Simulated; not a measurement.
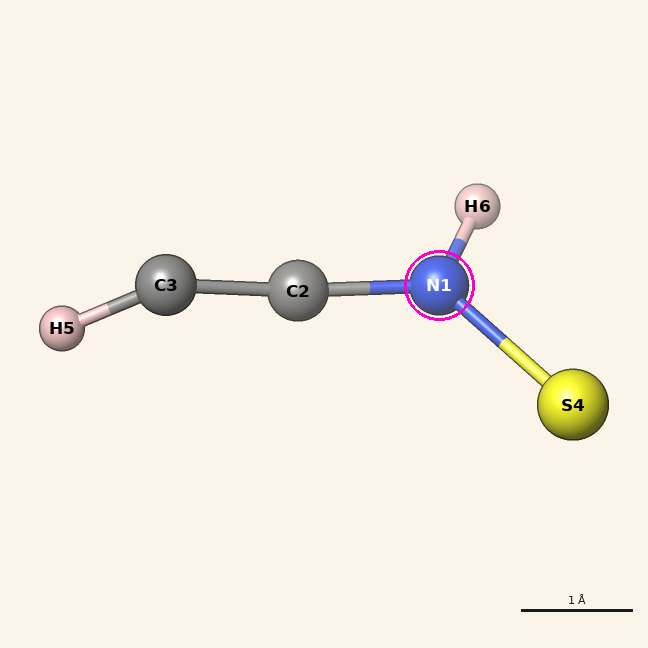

Orthographic view. Distant atoms are faded towards the background colour. Charge −1, singlet. The geometry was computed by an optimisation with PBE0-D4/def2-TZVPD. No frequency run is at hand to confirm it as a minimum.

**Name the neighbours of the circled atom.**

The circled atom is N1; it is bonded to C2, S4, H6.

**Which atom is farthest from the viewer?**

H6, 0.8 Å behind the mean position.

**What is the shortest path along bonds from the circled atom to H5?**

N1–C2–C3–H5, 3 bonds; through space the two are 3.45 Å apart.

**Which two atoms are farthest apart in space?**

S4 and H5, 4.72 Å.

Time and hardware: the PBE0-D4/def2-TZVPD run behind this (6 atoms in its input) needed 62 s on 2 threads of Arm Neoverse V1. The host was shared, and the program was a development build.
